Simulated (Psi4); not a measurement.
**RbLi (SMILES [Li][Rb]) at MP2/def2-SVP (density fitting, core potential, density fitting for correlation, sweep point 2)**

What is the vertical ionisation energy of RbLi at MP2/def2-SVP (density fitting, core potential, density fitting for correlation, sweep point 2)? 

The calculation is run with Psi4 1.11.

## Step 1: The system as given

The species is RbLi (2 atoms), meant as a singlet with charge 0. As SMILES, `[Li][Rb]`. Geometry: a GFN2-xTB relaxation, a rough one for these elements and not checked as a minimum.

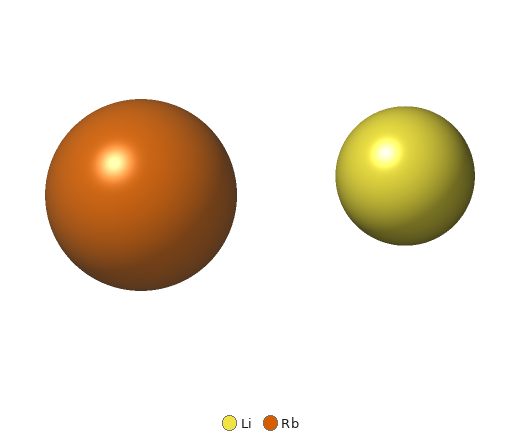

The structure, seen from a chosen angle (lithium yellow, rubidium orange).

## Step 2: The energy at MP2/def2-SVP (density fitting, core potential, density fitting for correlation, sweep point 2)

The input, input.dat:

```
memory 1600 mb

molecule mol {
  0 1
  Li     0.000000     0.000000     0.000000
  Rb     0.000000     0.000000     3.150370
  symmetry c1
}

set globals {
  basis def2-SVP
  puream true
  scf_type df
  num_frozen_docc 0
}

energy_value = energy("mp2")
```

Launch:

```console
$ psi4 -i input.dat -o output.dat -n 1
```

output.dat:

```text
[...]
    !!!  WARNING: ECP capability is in beta. Please check occupations closely.  !!!
[...]
  Running in c1 symmetry.
[...]
  Nuclear repulsion =    4.535271948402886
[...]
  Multiplicity = 1
[...]
  Nalpha       = 6
  Nbeta        = 6
[...]
    Number of basis functions: 33
[...]
   @DF-RHF iter   1:   -31.15529815993326   -6.53009e-01   5.40920e-03 DIIS/ADIIS
[...]
   @DF-RHF iter  10:   -31.21995459778676   -4.59366e-12   3.43832e-09 DIIS
[...]
    Orbital Energies [Eh]
    ---------------------
    Doubly Occupied:
       1A     -2.444407     2A     -1.577176     3A     -0.810096
       4A     -0.808890     5A     -0.808890     6A     -0.151350
[...]
  @DF-RHF Final Energy:   -31.21995459778676
   => Energetics <=
    Nuclear Repulsion Energy =              4.5352719484028858
    One-Electron Energy =                 -58.3088370989868281
    Two-Electron Energy =                  22.5536105527971849
    Total Energy =                        -31.2199545977867565
[...]
 Multipole Moments:
 ------------------------------------------------------------------------------------
     Multipole            Electronic (a.u.)      Nuclear  (a.u.)        Total (a.u.)
 ------------------------------------------------------------------------------------
 L = 1.  Multiply by 2.5417464519 to convert [e a0] to [Debye]
 Dipole X            :          0.0000000            0.0000000            0.0000000
 Dipole Y            :          0.0000000            0.0000000            0.0000000
 Dipole Z            :         14.0814078          -12.4076481            1.6737597
 Magnitude           :                                                    1.6737597
[...]
```

Wall time 2.1 s (1 thread of Intel Xeon Platinum 8488C (Sapphire Rapids), shared host); peak memory 0.18 GiB.

## Step 3: The doublet cation

The input, lirb.in:

```
memory 1600 mb

molecule mol {
  1 2
  Li     0.000000     0.000000     0.000000
  Rb     0.000000     0.000000     3.150370
  symmetry c1
}

set basis def2-SVP
set reference uhf
set puream true
set scf_type df
set num_frozen_docc 0
set maxiter 150

energy_value, wavefunction = energy('mp2', return_wfn=True)
```

Launch:

```console
$ psi4 -n 1 lirb.in lirb.out
```

lirb.out:

```text
[...]
    !!!  WARNING: ECP capability is in beta. Please check occupations closely.  !!!
[...]
  Running in c1 symmetry.
[...]
  Nuclear repulsion =    4.535271948402886
[...]
  Multiplicity = 2
[...]
  Nalpha       = 6
  Nbeta        = 5
[...]
    Number of basis functions: 33
[...]
   @DF-UHF iter   1:   -31.03121443545524   -5.28925e-01   4.43821e-03 DIIS/ADIIS
[...]
   @DF-UHF iter  12:   -31.08558067094544   -1.83320e-12   8.96494e-09 DIIS
[...]
   @S^2 Observed:                7.501424320E-01
[...]
    Orbital Energies [Eh]
    ---------------------
    Alpha Occupied:
       1A     -2.645057     2A     -1.746929     3A     -0.981928
       4A     -0.977858     5A     -0.977858     6A     -0.358523
    Alpha Virtual:
       7A     -0.112867     8A     -0.107209     9A     -0.107209
      10A     -0.079815    11A     -0.060980    12A     -0.060980
      13A     -0.054941    14A     -0.041060    15A     -0.041060
      16A     -0.031258    17A      0.007607    18A      0.018860
      19A      0.018860    20A      0.035632    21A      0.236110
      22A      0.236110    23A      0.238757    24A      0.238757
      25A      0.250452    26A      0.304494    27A      0.304494
[...]
  @DF-UHF Final Energy:   -31.08558067094544
   => Energetics <=
    Nuclear Repulsion Energy =              4.5352719484028858
    One-Electron Energy =                 -56.2545665481257728
    Two-Electron Energy =                  20.6337139287774463
    Total Energy =                        -31.0855806709454399
  UHF NO Occupations:
  HONO-2 :    4  A 1.9999920
  HONO-1 :    5  A 1.9999488
[...]
 Multipole Moments:
 ------------------------------------------------------------------------------------
     Multipole            Electronic (a.u.)      Nuclear  (a.u.)        Total (a.u.)
 ------------------------------------------------------------------------------------
 L = 1.  Multiply by 2.5417464519 to convert [e a0] to [Debye]
 Dipole X            :          0.0000018            0.0000000            0.0000018
 Dipole Y            :          0.0000003            0.0000000            0.0000003
 Dipole Z            :         11.1447879          -12.4076481           -1.2628602
 Magnitude           :                                                    1.2628602
[...]
```

Run time: 2.2 s. Hardware: 1 thread of Intel Xeon Platinum 8488C (Sapphire Rapids), shared host; peak memory 0.18 GiB.

## Step 4: Outcome

At MP2/def2-SVP (density fitting, core potential, density fitting for correlation, sweep point 2):

| quantity | value |
| --- | --- |
| singlet RbLi: total energy | -31.29336 Eh |
| singlet RbLi: HOMO energy (Hartree–Fock orbitals) | -4.12 eV |
| singlet RbLi: LUMO energy (Hartree–Fock orbitals) | 0.09 eV |
| singlet RbLi: HOMO–LUMO gap (Hartree–Fock orbitals) | 4.21 eV |
| singlet RbLi: correlation energy | -73.4 mEh |
| doublet cation: total energy | -31.13735 Eh |
| doublet cation: HOMO energy (Hartree–Fock orbitals) (highest over α and β) | -9.76 eV |
| doublet cation: LUMO energy (Hartree–Fock orbitals) (lowest over α and β) | -3.50 eV |
| doublet cation: correlation energy | -51.8 mEh |
| doublet cation: ⟨S²⟩ of the reference determinant | 0.750 |
| vertical ionisation energy (to the doublet cation) | 4.245 eV |

In words: Removing an electron at fixed nuclei costs 4.25 eV (98 kcal/mol).
